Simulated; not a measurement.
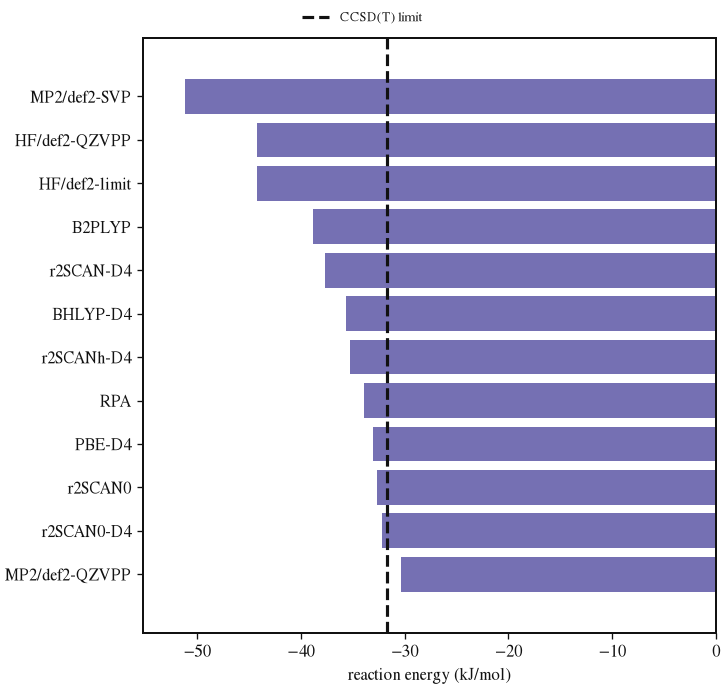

Electronic reaction energy of CH₅InO₂ ([CH3][In]([OH])[OH]) + H₂O (O) → InH₃O₃ ([OH][In]([OH])[OH]) + CH₄ (C) (SMILES in brackets) at several levels (functionals in def2-TZVPP unless a basis is named), isolated molecules at PBE0-D4 triple-zeta geometries, minima by their frequencies, no zero-point or thermal terms. The line is frozen-core CCSD(T) at the basis limit (MP2 extrapolated from triple and quadruple zeta, plus CCSD(T) less MP2 in a smaller set). B2PLYP and RPA hold a correlation term that converges slowly with the basis, so part of the distance to the limit is basis error. No dispersion term is added to B2PLYP and r2SCAN0. The distance of MP2/def2-SVP and MP2/def2-QZVPP to the limit includes basis error. Core potentials past Kr.

Which level comes closest to the line (CCSD(T) limit), and which misses most?

Closest r2SCAN0-D4 (−32.2 kJ/mol), against −31.7 kJ/mol; farthest MP2/def2-SVP (−51.2 kJ/mol).

Give the values.

```tsv
level	kJ/mol	less CCSD(T) limit
MP2/def2-SVP	−51.2	−19.5
HF/def2-QZVPP	−44.2	−12.5
HF/def2-limit	−44.2	−12.5
B2PLYP	−38.8	−7.2
r2SCAN-D4	−37.7	−6.1
BHLYP-D4	−35.7	−4.0
r2SCANh-D4	−35.3	−3.6
RPA	−33.9	−2.3
PBE-D4	−33.1	−1.4
r2SCAN0	−32.7	−1.0
r2SCAN0-D4	−32.2	−0.5
MP2/def2-QZVPP	−30.3	1.3
CCSD(T) limit	−31.7	0.0
```

Known limits of this run: outer-core shells are correlated without core-valence functions, which makes the correlated values less sure; spin-orbit coupling is left out, and with In it can shift these values.
